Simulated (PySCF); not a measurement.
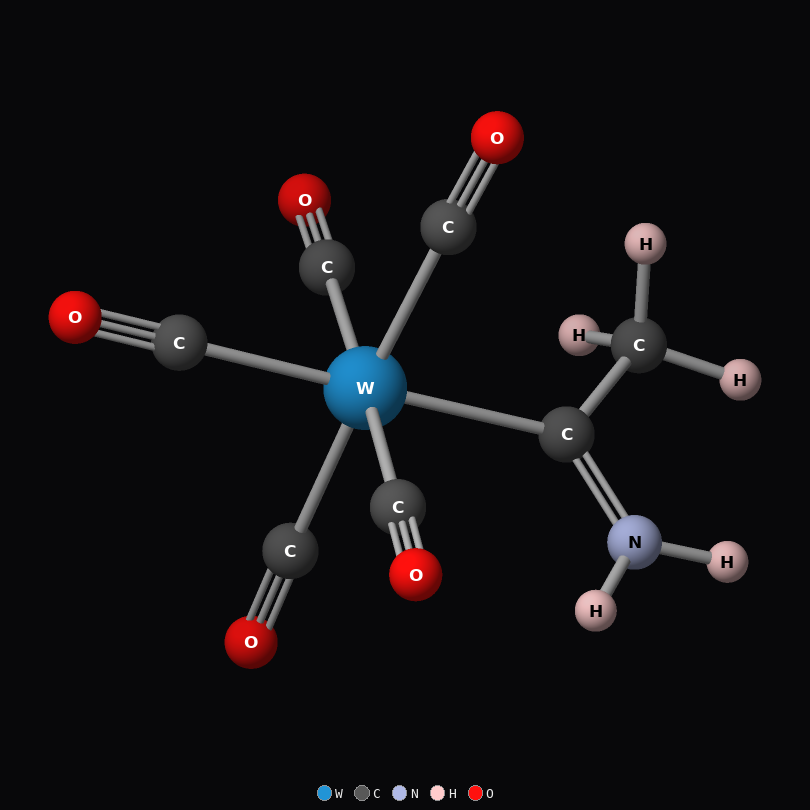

The species is neutral and a spin singlet. The computed structure is the end point of a PBE0-D3(BJ)/def2-SVP optimisation. No frequency run is at hand to confirm it as a minimum. Method: CAM-B3LYP/def2-SVPD, gas phase, core potentials on W (PySCF 2.14.0). Excitations: vertical, linear response.

### Give the HOMO energy (Kohn–Sham orbital) at this level.

−7.16 eV.

### Estimate the brightest of the 10 lowest singlets.

3.73 eV.

### What is the HOMO–LUMO gap?

6.50 eV.

### Estimate the mean static polarisability.

169.2 bohr³.

Cost: the TDDFT CAM-B3LYP/def2-SVPD run behind this (19 atoms in its input) took 1.8 min (wall time) on 2 threads of Intel Xeon 6975P-C, with a peak memory of 3 GiB. The host was shared with other jobs.
